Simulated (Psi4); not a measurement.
## AlHOF$_{2}$: energy and gradient calculation

- system: AlHOF$_{2}$, multiplicity 3, SMILES [OH][Al]([F])[F]
- method: M06-2X/6-311+G**, UKS (Psi4 1.11)

The geometry is that of the parent species in another charge or spin state. The geometry comes from this level: PBE0-D4/def2-TZVP.

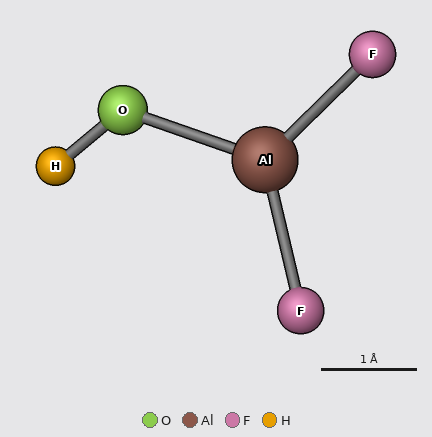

Fig. 1: The structure as given in the input (ball-and-stick view, seen at a tilt). Sticks mark near contacts.

The input (input.in)
```
memory 1600 mb

molecule {
  0 3
  O
  Al 1 R2
  F 2 R3 1 A3
  F 2 R4 3 A4 1 D4
  H 1 R5 2 A5 3 D5

  R2 = 1.674452
  R3 = 1.633037
  A3 = 119.05311
  R4 = 1.637909
  A4 = 118.59549
  D4 = 179.99488
  R5 = 0.955437
  A5 = 123.6688
  D5 = 179.97412
  symmetry c1
  no_reorient
  no_com
}

set {
  basis 6-311+G**
  reference uks
  puream true
  e_convergence 1e-09
  d_convergence 1e-08
  scf_type pk
  dft_radial_points 99
  dft_spherical_points 590
  maxiter 200
}

result, w = gradient('m06-2x', return_wfn=True)
oeprop(w, 'DIPOLE', 'WIBERG_LOWDIN_INDICES', 'LOWDIN_CHARGES', title='M06-2X')
```

Launched with:
```bash
psi4 -n 1 input.in input.out
```

What the program printed
```
Psi4 1.11 release

gradient() will perform analytic gradient computation.

   => Loading Basis Set <=

    Name: 6-311+G**
    Role: ORBITAL
    Keyword: BASIS

         ---------------------------------------------------------
                                   SCF
                              UKS Reference
                        1 Threads,   1525 MiB Core
         ---------------------------------------------------------

  ==> Geometry <==

    Molecular point group: c1
    Full point group: C1

    Geometry (in Angstrom), charge = 0, multiplicity = 3:

       Center              X                  Y                   Z               Mass
    ------------   -----------------  -----------------  -----------------  -----------------
         O            0.000034196832     0.000392482213    -1.707553420556    15.994914619570
         AL           0.000034196832     0.000392482213    -0.033101420556    26.981538530000
         F            0.000034196832    -1.427159373948     0.759934228921    18.998403162730
         F           -0.000094314619     1.384068726760     0.843360744081    18.998403162730
         H           -0.000324973690     0.795560706205    -2.237239391221     1.007825032230

  Running in c1 symmetry.

  Rotational constants: A =      0.22289  B =      0.22096  C =      0.11096 [cm^-1]
  Rotational constants: A =   6682.14442  B =   6624.29262  C =   3326.54639 [MHz]
  Nuclear repulsion =  160.477491285469654

  Charge       = 0
  Multiplicity = 3
  Electrons    = 40
  Nalpha       = 21
  Nbeta        = 19

  ==> Algorithm <==

  SCF Algorithm Type is PK.
  DIIS enabled.
  MOM disabled.
  Fractional occupation disabled.
  Guess Type is SAD.
  Energy threshold   = 1.00e-09
  Density threshold  = 1.00e-08
  Integral threshold = 1.00e-12

  ==> Primary Basis <==

  Basis Set: 6-311+G**
    Blend: 6-311+G**
    Number of shells: 48
    Number of basis functions: 102
    Number of Cartesian functions: 106
    Spherical Harmonics?: true
    Max angular momentum: 2

  ==> DFT Potential <==

   => LibXC <=

    Version 7.1.2

   => Composite Functional: M06-2X <=

    Deriv               =              1
    GGA                 =           TRUE
    Meta                =           TRUE

    Exchange Hybrid     =           TRUE
    MP2 Hybrid          =          FALSE

   => Exchange Functionals <=

    1.0000   XC_HYB_MGGA_X_M06_2X

   => Exact (HF) Exchange <=

    0.5400               HF

   => Correlation Functionals <=

    1.0000   XC_MGGA_C_M06_2X

   => LibXC Density Thresholds  <==

    XC_MGGA_C_M06_2X:  1.00E-12
    XC_HYB_MGGA_X_M06_2X:  1.00E-15

   => Molecular Quadrature <=

    Radial Scheme          =       TREUTLER
    Pruning Scheme         =           NONE
    Nuclear Scheme         =       TREUTLER

    Blocking Scheme        =         OCTREE
    BS radius alpha        =              1
    Pruning alpha          =              1
    Radial Points          =             99
    Spherical Points       =            590
    Total Points           =         283008
    Total Blocks           =           2145
    Max Points             =            256
    Max Functions          =             97
    Weights Tolerance      =       1.00E-15

  ==> Integral Setup <==

  Using in-core PK algorithm.
   Calculation information:
      Number of atoms:                   5
      Number of AO shells:              48
      Number of primitives:             88
      Number of atomic orbitals:       106
      Number of basis functions:       102

      Integral cutoff                 1.00e-12
      Number of threads:                 1

  Performing in-core PK
  Using 27599262 doubles for integral storage.
  We computed 572395 shell quartets total.
  Whereas there are 692076 unique shell quartets.

  ==> DiskJK: Disk-Based J/K Matrices <==

    J tasked:                  Yes
    K tasked:                  Yes
    wK tasked:                  No
    Memory [MiB]:              825
    Schwarz Cutoff:          1E-12

  Cached 20.0% of DFT collocation blocks in 0.283 [GiB].

  Minimum eigenvalue in the overlap matrix is 1.2811641611E-03.
  Reciprocal condition number of the overlap matrix is 1.9677899907E-04.
    Using symmetric orthogonalization.

  ==> Pre-Iterations <==

  SCF Guess: Superposition of Atomic Densities via on-the-fly atomic UHF (no occupation information).

   -------------------------
    Irrep   Nso     Nmo
   -------------------------
     A        102     102
   -------------------------
    Total     102     102
   -------------------------

  ==> Iterations <==

                        Total Energy        Delta E     RMS |[F,P]|

   @UKS iter SAD:  -516.99507337841476   -5.16995e+02   0.00000e+00
   @UKS iter   1:  -517.68706927656888   -6.91996e-01   6.90440e-03 DIIS/ADIIS
   @UKS iter   2:  -517.49900739239956    1.88062e-01   1.03304e-02 DIIS/ADIIS
   @UKS iter   3:  -517.85615021134572   -3.57143e-01   1.31415e-03 DIIS/ADIIS
   @UKS iter   4:  -517.86317568899244   -7.02548e-03   3.03569e-04 DIIS/ADIIS
   @UKS iter   5:  -517.86456414105601   -1.38845e-03   1.36712e-04 DIIS/ADIIS
   @UKS iter   6:  -517.86494734975497   -3.83209e-04   7.78356e-05 DIIS
   @UKS iter   7:  -517.86505285908402   -1.05509e-04   3.99379e-05 DIIS
   @UKS iter   8:  -517.86508450201393   -3.16429e-05   9.53437e-06 DIIS
   @UKS iter   9:  -517.86508806825759   -3.56624e-06   3.27523e-06 DIIS
   @UKS iter  10:  -517.86508845870492   -3.90447e-07   9.46617e-07 DIIS
   @UKS iter  11:  -517.86508849353709   -3.48322e-08   2.79443e-07 DIIS
   @UKS iter  12:  -517.86508849614916   -2.61207e-09   7.74120e-08 DIIS
   @UKS iter  13:  -517.86508849628001   -1.30854e-10   3.16344e-08 DIIS
   @UKS iter  14:  -517.86508849629843   -1.84173e-11   1.10157e-08 DIIS
   @UKS iter  15:  -517.86508849630150   -3.06954e-12   4.81444e-09 DIIS
  Energy and wave function converged.

  ==> Post-Iterations <==

   Electrons on quadrature grid:
      Nalpha   =   20.9999998412 ; deviation = -1.588e-07
      Nbeta    =   19.0000003338 ; deviation = 3.338e-07
      Ntotal   =   40.0000001750 ; deviation = 1.750e-07

   @Spin Contamination Metric:   3.417943115E-03
   @S^2 Expected:                2.000000000E+00
   @S^2 Observed:                2.003417943E+00
   @S   Expected:                1.000000000E+00
   @S   Observed:                1.000000000E+00

    Orbital Energies [Eh]
    ---------------------

    Alpha Occupied:

       1A    -56.906464     2A    -25.209168     3A    -25.206845
       4A    -19.862211     5A     -4.440990     6A     -2.946611
       7A     -2.943208     8A     -2.943185     9A     -1.352215
      10A     -1.301249    11A     -1.293185    12A     -0.793226
      13A     -0.692721    14A     -0.656923    15A     -0.573158
      16A     -0.544171    17A     -0.517661    18A     -0.514219
      19A     -0.499332    20A     -0.493765    21A     -0.182130

    Alpha Virtual:

      22A     -0.027907    23A     -0.007741    24A      0.024981
      25A      0.046416    26A      0.057733    27A      0.080768
      28A      0.098134    29A      0.139999    30A      0.150309
      31A      0.164717    32A      0.204574    33A      0.224976
      34A      0.258230    35A      0.268880    36A      0.281254
      37A      0.297307    38A      0.301647    39A      0.314770
      40A      0.333732    41A      0.353936    42A      0.370695
      43A      0.401568    44A      0.445215    45A      0.490377
      46A      0.517153    47A      0.518854    48A      0.547471
      49A      0.729835    50A      0.748248    51A      0.776839
      52A      0.798935    53A      0.858820    54A      0.934555
      55A      0.939010    56A      0.989909    57A      1.072314
      58A      1.286525    59A      1.310885    60A      1.382609
      61A      1.414573    62A      1.440927    63A      1.447444
      64A      1.478407    65A      1.525092    66A      1.619728
      67A      1.938519    68A      2.043208    69A      2.062179
      70A      2.398906    71A      2.700683    72A      2.869115
      73A      2.944296    74A      3.168124    75A      3.683078
      76A      3.896763    77A      3.899242    78A      3.900817
      79A      3.911922    80A      3.940488    81A      3.941301
      82A      3.970747    83A      4.009170    84A      4.131973
      85A      4.321652    86A      4.541313    87A      4.798986
      88A      4.934552    89A      5.396886    90A      6.437442
      91A      6.481422    92A      6.492843    93A      6.501197
      94A      6.518595    95A      6.537917    96A      8.083281
      97A      8.485922    98A      8.504868    99A     49.785372
     100A     66.951057   101A     66.965130   102A    120.579195

    Beta Occupied:

       1A    -56.904682     2A    -25.207561     3A    -25.205023
       4A    -19.842273     5A     -4.438890     6A     -2.945916
       7A     -2.942978     8A     -2.942670     9A     -1.296828
      10A     -1.287415    11A     -1.255985    12A     -0.758894
      13A     -0.616885    14A     -0.563524    15A     -0.534633
      16A     -0.513342    17A     -0.510949    18A     -0.497329
      19A     -0.491639

    Beta Virtual:

      20A     -0.292278    21A     -0.106447    22A     -0.044400
      23A     -0.011321    24A      0.019154    25A      0.052202
      26A      0.087153    27A      0.089093    28A      0.105050
      29A      0.107611    30A      0.108915    31A      0.133421
      32A      0.161650    33A      0.197048    34A      0.205285
      35A      0.223673    36A      0.248562    37A      0.273716
      38A      0.289823    39A      0.305153    40A      0.305554
      41A      0.315335    42A      0.342431    43A      0.370782
      44A      0.438219    45A      0.473019    46A      0.495284
      47A      0.559554    48A      0.583942    49A      0.698311
      50A      0.734111    51A      0.763876    52A      0.784986
      53A      0.859982    54A      0.943713    55A      0.958467
      56A      1.000749    57A      1.070826    58A      1.301717
      59A      1.308717    60A      1.373291    61A      1.408911
      62A      1.434792    63A      1.442543    64A      1.473177
      65A      1.525385    66A      1.636435    67A      1.943501
      68A      2.038160    69A      2.056897    70A      2.408557
      71A      2.759177    72A      2.936789    73A      2.995054
      74A      3.194134    75A      3.718186    76A      3.897178
      77A      3.900121    78A      3.901057    79A      3.912759
      80A      3.942439    81A      3.942574    82A      3.973150
      83A      4.011244    84A      4.135727    85A      4.323289
      86A      4.553675    87A      4.903005    88A      4.952867
      89A      5.419240    90A      6.437682    91A      6.482818
      92A      6.492868    93A      6.505506    94A      6.518904
      95A      6.542443    96A      8.087129    97A      8.491199
      98A      8.510492    99A     49.782619   100A     66.950138
     101A     66.964193   102A    120.581922

    Final Occupation by Irrep:
              A
    DOCC [    19 ]
    SOCC [     2 ]
    NA   [    21 ]
    NB   [    19 ]

  @UKS Final Energy:  -517.86508849630150

   => Energetics <=

    Nuclear Repulsion Energy =            160.4774912854696538
    One-Electron Energy =               -1038.9732587374412560
    Two-Electron Energy =                 383.8181807490038295
    DFT Exchange-Correlation Energy =     -23.1875017933337588
    Empirical Dispersion Energy =           0.0000000000000000
    VV10 Nonlocal Energy =                  0.0000000000000000
    Total Energy =                       -517.8650884963014960

  UHF NO Occupations:
  HONO-2 :   19  A 1.9993834
  HONO-1 :   20  A 1.0000000
  HONO-0 :   21  A 1.0000000
  LUNO+0 :   22  A 0.0006166
  LUNO+1 :   23  A 0.0004199
  LUNO+2 :   24  A 0.0002890
  LUNO+3 :   25  A 0.0001419

Computation Completed

Properties will be evaluated at   0.000000,   0.000000,   0.000000 [a0]

Properties computed using the SCF density matrix

 Multipole Moments:

 ------------------------------------------------------------------------------------
     Multipole            Electronic (a.u.)      Nuclear  (a.u.)        Total (a.u.)
 ------------------------------------------------------------------------------------

 L = 1.  Multiply by 2.5417464519 to convert [e a0] to [Debye]
 Dipole X            :          0.0001146           -0.0002795           -0.0001649
 Dipole Y            :         -0.6186447            0.7861015            0.1674569
 Dipole Z            :          1.8029219           -3.5873247           -1.7844028
 Magnitude           :                                                    1.7922430

 ------------------------------------------------------------------------------------

	total time  =         33 seconds =       0.55 minutes

         ------------------------------------------------------------
                                   SCF GRAD
         ------------------------------------------------------------

  ==> Geometry <==

    Molecular point group: c1
    Full point group: C1

    Geometry (in Angstrom), charge = 0, multiplicity = 3:

       Center              X                  Y                   Z               Mass
    ------------   -----------------  -----------------  -----------------  -----------------
         O            0.000034196832     0.000392482213    -1.707553420556    15.994914619570
         AL           0.000034196832     0.000392482213    -0.033101420556    26.981538530000
         F            0.000034196832    -1.427159373948     0.759934228921    18.998403162730
         F           -0.000094314619     1.384068726760     0.843360744081    18.998403162730
         H           -0.000324973690     0.795560706205    -2.237239391221     1.007825032230

  Nuclear repulsion =  160.477491285469654

  ==> Basis Set <==

  Basis Set: 6-311+G**
    Blend: 6-311+G**
    Number of shells: 48
    Number of basis functions: 102
    Number of Cartesian functions: 106
    Spherical Harmonics?: true
    Max angular momentum: 2

  ==> DirectJKGrad: Integral-Direct SCF Gradients <==

    Gradient:                    1
    J tasked:                  Yes
    K tasked:                  Yes
    wK tasked:                  No
    Integrals threads:           1
    Schwarz Cutoff:          1E-12

  ==> DFT Potential <==

   => LibXC <=

    Version 7.1.2

   => Composite Functional: M06-2X <=

    Deriv               =              1
    GGA                 =           TRUE
    Meta                =           TRUE

    Exchange Hybrid     =           TRUE
    MP2 Hybrid          =          FALSE

   => Exchange Functionals <=

    1.0000   XC_HYB_MGGA_X_M06_2X

   => Exact (HF) Exchange <=

    0.5400               HF

   => Correlation Functionals <=

    1.0000   XC_MGGA_C_M06_2X

   => LibXC Density Thresholds  <==

    XC_MGGA_C_M06_2X:  1.00E-12
    XC_HYB_MGGA_X_M06_2X:  1.00E-15

   => Molecular Quadrature <=

    Radial Scheme          =       TREUTLER
    Pruning Scheme         =           NONE
    Nuclear Scheme         =       TREUTLER

    Blocking Scheme        =         OCTREE
    BS radius alpha        =              1
    Pruning alpha          =              1
    Radial Points          =             99
    Spherical Points       =            590
    Total Points           =         283008
    Total Blocks           =           2145
    Max Points             =            256
    Max Functions          =             97
    Weights Tolerance      =       1.00E-15

  -Total Gradient:
     Atom            X                  Y                   Z
    ------   -----------------  -----------------  -----------------
       1       -0.000022425300     0.047475555709     0.090620614920
       2       -0.000006399426    -0.003923206631    -0.109303344210
       3        0.000002261955     0.020126829861    -0.005586027115
       4        0.000002780090    -0.017582683833    -0.007116468019
       5        0.000023688531    -0.046123365907     0.031127993428

	total time  =          5 seconds =       0.08 minutes

Properties will be evaluated at   0.000000,   0.000000,   0.000000 [a0]

Properties computed using the M06-2X density matrix

 Multipole Moments:

 ------------------------------------------------------------------------------------
     Multipole            Electronic (a.u.)      Nuclear  (a.u.)        Total (a.u.)
 ------------------------------------------------------------------------------------

 L = 1.  Multiply by 2.5417464519 to convert [e a0] to [Debye]
 Dipole X            :          0.0001146           -0.0002795           -0.0001649
 Dipole Y            :         -0.6186447            0.7861015            0.1674569
 Dipole Z            :          1.8029219           -3.5873247           -1.7844028
 Magnitude           :                                                    1.7922430

 ------------------------------------------------------------------------------------
  Lowdin Charges: (a.u.)
   Center  Symbol    Alpha    Beta     Spin     Total
       1     O     4.49851  3.35493  1.14358  0.14655
       2    AL     6.54314  5.92029  0.62285  0.53657
       3     F     4.71949  4.65834  0.06115 -0.37784
       4     F     4.73029  4.66033  0.06996 -0.39062
       5     H     0.50857  0.40610  0.10247  0.08534

  Total alpha = 21.00000, Total beta = 19.00000, Total charge =  0.00000

  Wiberg Bond Indices using Orthogonal Lowdin Orbitals:

  Total Bond Index:
  Irrep: 1 Size: 5 x 5

                 1                   2                   3                   4                   5

    1     0.00000000000000     1.06079600996497     0.07085913211506     0.06806970917565     1.09183475160147
    2     1.06079600996497     0.00000000000000     1.24114592584731     1.24552444679738     0.17506244546171
    3     0.07085913211506     1.24114592584731     0.00000000000000     0.05607436155408     0.01194744468578
    4     0.06806970917565     1.24552444679738     0.05607436155408     0.00000000000000     0.01500072390694
    5     1.09183475160147     0.17506244546171     0.01194744468578     0.01500072390694     0.00000000000000

  Alpha Contribution:
  Irrep: 1 Size: 5 x 5

                 1                   2                   3                   4                   5

    1     0.00000000000000     0.63955404304374     0.03833981751855     0.03561086029270     0.57182994769401
    2     0.63955404304374     0.00000000000000     0.64420023781897     0.65012903355167     0.14990687458786
    3     0.03833981751855     0.64420023781897     0.00000000000000     0.02790324492650     0.01042999379592
    4     0.03561086029270     0.65012903355167     0.02790324492650     0.00000000000000     0.01344977291773
    5     0.57182994769401     0.14990687458786     0.01042999379592     0.01344977291773     0.00000000000000

  Beta Contribution:
  Irrep: 1 Size: 5 x 5

                 1                   2                   3                   4                   5

    1     0.00000000000000     0.42124196692123     0.03251931459651     0.03245884888295     0.52000480390746
    2     0.42124196692123     0.00000000000000     0.59694568802834     0.59539541324571     0.02515557087384
    3     0.03251931459651     0.59694568802834     0.00000000000000     0.02817111662758     0.00151745088986
    4     0.03245884888295     0.59539541324571     0.02817111662758     0.00000000000000     0.00155095098920
    5     0.52000480390746     0.02515557087384     0.00151745088986     0.00155095098920     0.00000000000000

  Atomic Valences:

 #  #
 Irrep: 1
      1:    2.291559602857147
      2:    3.722528828071364
      3:    1.380026864202231
      4:    1.384669241434055
      5:    1.293845365655886

    Psi4 run time: 0:00:38.14
```

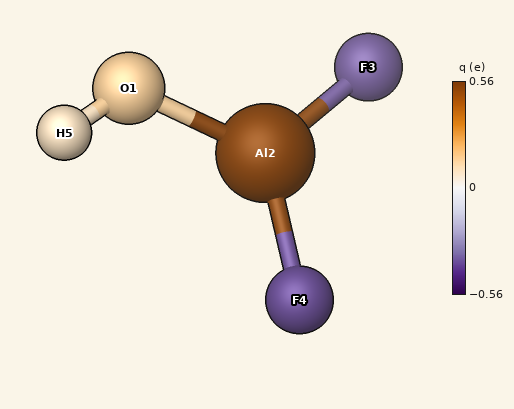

Fig. 2: Löwdin charges, as the colour of each atom (ball-and-stick view, seen at a tilt; atoms are numbered from 1 in the order of the input). By element: O +0.15, Al +0.54, F −0.39 to −0.38 and H +0.09 e.

Key numbers

| quantity | value |
| --- | --- |
| outcome | converged |
| total energy | −517.865088 hartree |
| basis functions | 102 |
| largest force | 5.624 eV/Å |
| ⟨S²⟩ | 2.003 |
| dipole moment | 4.56 D |
| hardware | 1 thread of AMD EPYC (Zen 5), 64 GiB of memory available, shared host |
| wall time | 39 s |
| peak memory | 0.72 GiB |
